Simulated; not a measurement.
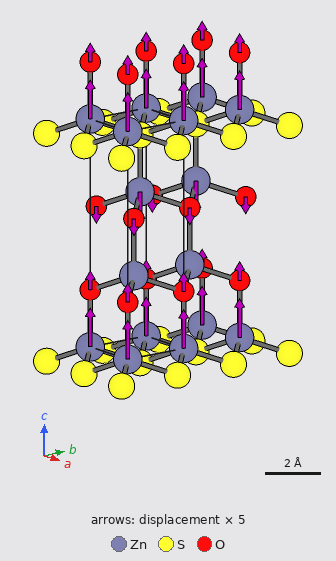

A relaxation of solid Zn₃SO₂ (a generated structure, set up in P3m1) (coarse preliminary run). The starting structure is drawn; purple arrows show the displacements (the part carried along by the change of the cell is left out), 5 times their true length.

A ball-and-stick model of the cell of the calculation, repeated 1 × 2 × 1 with one cell outlined, seen slightly off an axis.

Computed with DFT PBE, scalar-relativistic, plane waves, PAW.

The input:
```yaml
crystal:
  lattice:
    - [3.43142722, 0.0, 0.0]
    - [-1.71571361, 2.97170314, 0.0]
    - [0.0, 0.0, 8.40524577]
  atoms:
    - { symbol: Zn, position: [0.0, 0.0, 0.0] }
    - { symbol: Zn, position: [0.33333333, 0.66666667, 0.66666667] }
    - { symbol: Zn, position: [0.66666667, 0.33333333, 0.33333333] }
    - { symbol: S, position: [0.33333333, 0.66666667, 0.91666667] }
    - { symbol: O, position: [0.66666667, 0.33333333, 0.58333333] }
    - { symbol: O, position: [0.0, 0.0, 0.25] }
basis:
  ecutwfc: 420
kpoints:
  mp_grid: { grid: [6, 6, 2] }
hamiltonian:
  xc: pbe
scf:
  occupations: { method: gaussian, width: 0.1 }
  lower_state_search: "off"
output:
  forces: true
  stress: true
  eigenvalues: true
relax:
  adjacent_minimum: "off"
  f_tol: 0.04
  max_steps: 70
  cell: { stress_tol: 0.4 }
```

Run as
```bash
dft run input.yaml --threads 1 --pin off --max-ram 2560MiB --backend cpu --events-out ev --progress --plain --runs-dir out
```

Question: What happened in the run?

Answer: Over 4 accepted moves (5 points after the start) the energy falls by 0.874 eV per cell of the calculation. The largest force component goes from 2.9 to 0.011 eV/Å. Pressure: 7.06 GPa at the start and 0.10 GPa at the end. The SCF was repeated once at an unchanged geometry on a basis and grid sized afresh for the cell, which shifted the energy by 6.9 meV per cell of the calculation at most. Zn1 moves most relative to the cell: 0.29 Å along +c. Largest moves by element: Zn 0.29 Å, O 0.15 Å, S 0.05 Å. Cell: a = b 3.431 → 3.459 Å (+0.8 %), c 8.405 → 8.510 Å (+1.3 %). Volume +2.9 %. Some distances before and after: Zn2–S4 2.101 → 2.340 Å, Zn1–S4 2.101 → 2.256 Å, Zn1–O6 2.101 → 1.981 Å, Zn3–O5 2.101 → 1.993 Å. Among the angles between lasting bonds that change: Zn1–S4–Zn1 109.5° → 100.1°, S4–Zn1–S4 109.5° → 100.1°, S4–Zn1–O6 109.5° → 117.7°. The space group stays P3m1 (No. 156).

Limits of the set-up: the k-point mesh is coarse for a cell with partly filled bands.

The PBE cell relaxation behind this (6 atoms in its input) took 26 s of wall time on one thread of Arm Neoverse V2, with a peak memory of 0.33 GiB. The host was shared, so the time is rough. The program was a development build.
